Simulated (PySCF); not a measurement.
SiH4O: NMR shielding calculation

The run: NMR shielding calculation of SiH4O, SMILES O[SiH3]. Method and program: GIAO PBE0/pcSseg-1 NMR shielding, non-relativistic, gas phase (PySCF 2.14.0).

The geometry comes from this level: GFN2-xTB, MD frame at 250 fs, 300 K. It belongs to a series of runs on one base structure; here: MD frame at 250 fs, 300 K. Figures and captions count atoms from 1; the log counts them from 0 in places.

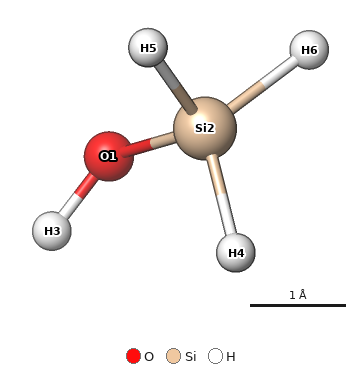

*The structure (ball-and-stick view, seen at a tilt; atoms are numbered from 1 in the order of the input).*

### The input
```
{"job": {"kind": "nmr", "xc": "PBE0", "basis": "pcSseg-1", "pop": false}, "charge": 0, "multiplicity": 1}
O      0.484500    -0.789500     1.049800
Si    -0.761000    -0.238500     0.185400
H      0.800100    -1.727900     1.032000
H     -1.631300    -1.388000     0.004000
H     -0.351000     0.302500    -1.121600
H     -1.310000     0.936100     0.855700
```

The first line tells a small driver script what to run in PySCF; the rest is the geometry in Å.

Machine: 1 CPU thread, shared host.

Run as:
```bash
OMP_NUM_THREADS=1 python <driver script> task.json out
```

### What the program printed
```
coarse grid: 5192 points
cycle   1  E = -366.8095630200  dE =  3.840e-02  |g| = 6.870e-01  |ddm| = 2.029e+00
cycle   2  E = -366.6848137050  dE =  1.247e-01  |g| = 1.066e+00  |ddm| = 1.263e+00
cycle   3  E = -366.8916191197  dE = -2.068e-01  |g| = 4.543e-02  |ddm| = 8.915e-01
cycle   4  E = -366.8920622857  dE = -4.432e-04  |g| = 7.272e-03  |ddm| = 4.504e-02
cycle   5  E = -366.8920720808  dE = -9.795e-06  |g| = 1.105e-03  |ddm| = 7.258e-03
final grid: 44624 points
cycle   6  E = -366.9125349007  dE = -5.218e-06  |g| = 5.925e-03  |ddm| = 8.623e-03
cycle   7  E = -366.9125275476  dE =  7.353e-06  |g| = 8.827e-03  |ddm| = 8.942e-03
cycle   8  E = -366.9125406103  dE = -1.306e-05  |g| = 1.387e-04  |ddm| = 5.474e-03
cycle   9  E = -366.9125406137  dE = -3.403e-09  |g| = 2.385e-05  |ddm| = 1.203e-04
cycle  10  E = -366.9125406139  dE = -1.468e-10  |g| = 6.931e-06  |ddm| = 3.264e-05
```

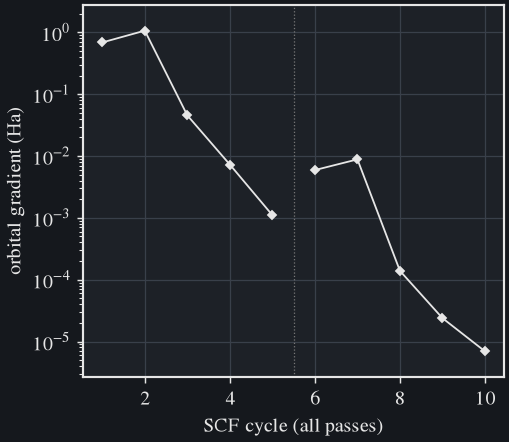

*Convergence of the self-consistent field: orbital gradient against the SCF cycle. The dotted line marks the change from a coarse to the final integration grid.*

The first 5 cycles use a coarse grid, the final grid takes over at cycle 6, and the field converges after 10 cycles in all.

```
converged SCF energy = -366.9125406139

GIAO shielding tensors (ppm)
atom      isotropic    diamagn.    paramagn.     s11        s22        s33       span
  0 O      327.817     388.421     -60.603    283.573    331.110    368.768     85.195
  1 Si     388.817     878.303    -489.486    323.127    364.464    478.861    155.734
  2 H       29.577      28.993       0.583     22.445     24.611     41.673     19.228
  3 H       26.583      29.112      -2.529     23.387     24.812     31.548      8.161
  4 H       26.558      29.349      -2.791     23.551     25.139     30.984      7.432
  5 H       26.638      28.828      -2.191     23.557     25.390     30.966      7.410
```

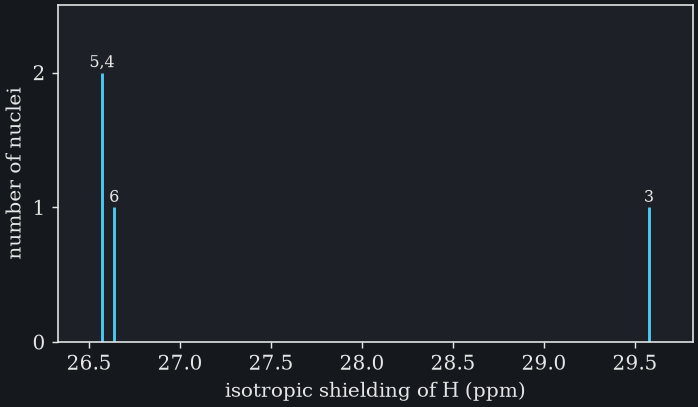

*Isotropic shieldings of the hydrogen nuclei in this fixed geometry, labelled by atom number; shielding grows to the right, so chemical shift grows to the left.*

The least shielded is H5 (26.6 ppm), the most shielded H3 (29.6 ppm).

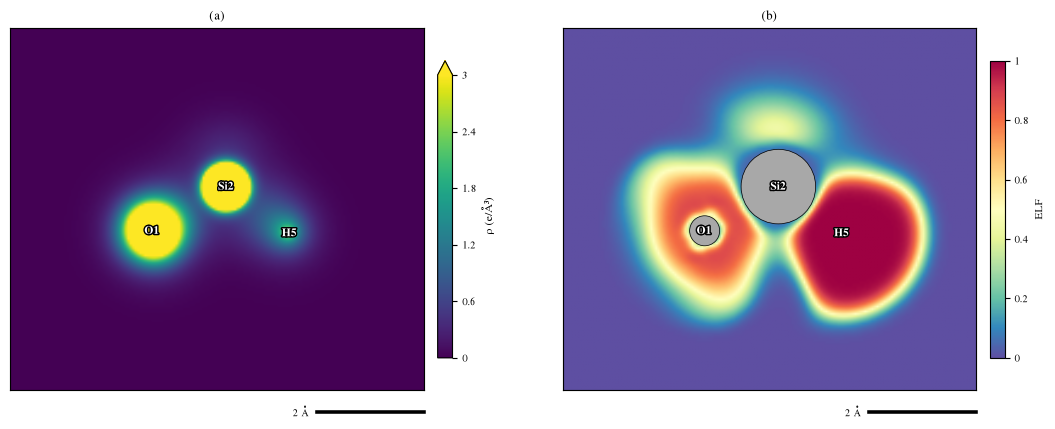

*(a) electron density; (b) ELF on the plane of atoms O1, Si2 and H5. Grey discs, where drawn, cover atomic cores.*

Atoms in the plane: O, Si and H. Si–O (1.61 Å): ρ at the midpoint is about 1.2 e/Å³; the ELF peaks at about 0.85 between the atoms, which marks a polar covalent bond.

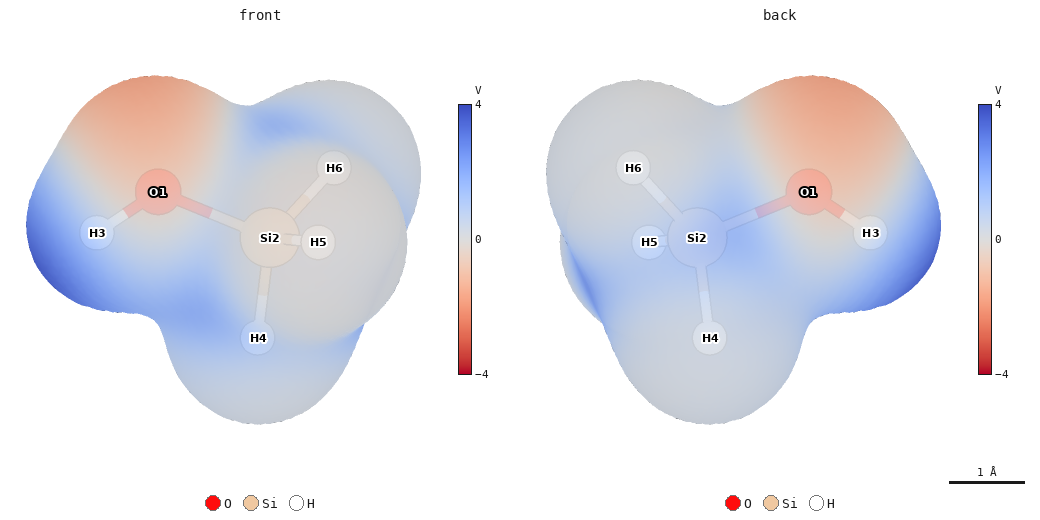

*The molecular electrostatic potential painted on the density surface at 0.004 e/bohr³, seen at a tilt and from behind; the colour scale runs from red (negative) to blue (positive).*

Its dipole moment is 1.47 D.

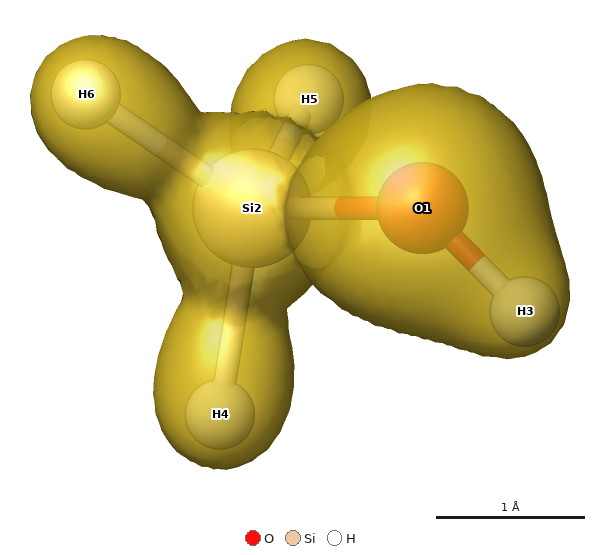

*Isosurface of the total electron density at 0.6 e/Å³ (yellow), seen at an oblique angle.*

At this value the surface is in one piece. On the grid the lowest density along these lines, outside the cores, is 1 e/Å³ (Si–O, 1.61 Å), 2.2 e/Å³ (O–H, 0.99 Å) and 0.83 e/Å³ (Si–H, 1.45 Å).

### Key numbers

```csv
quantity,value
outcome,converged
total energy,−366.912541 hartree
HOMO,−8.51 eV
LUMO,0.34 eV
dipole moment,1.47 D
"isotropic shielding, O",327.8 ppm
"isotropic shielding, Si",388.8 ppm
"isotropic shielding, H",26.6 to 29.6 ppm
wall time,6.9 s
peak memory,0.29 GiB
```

Hardware: one thread of AMD EPYC. The machine was shared with other jobs.
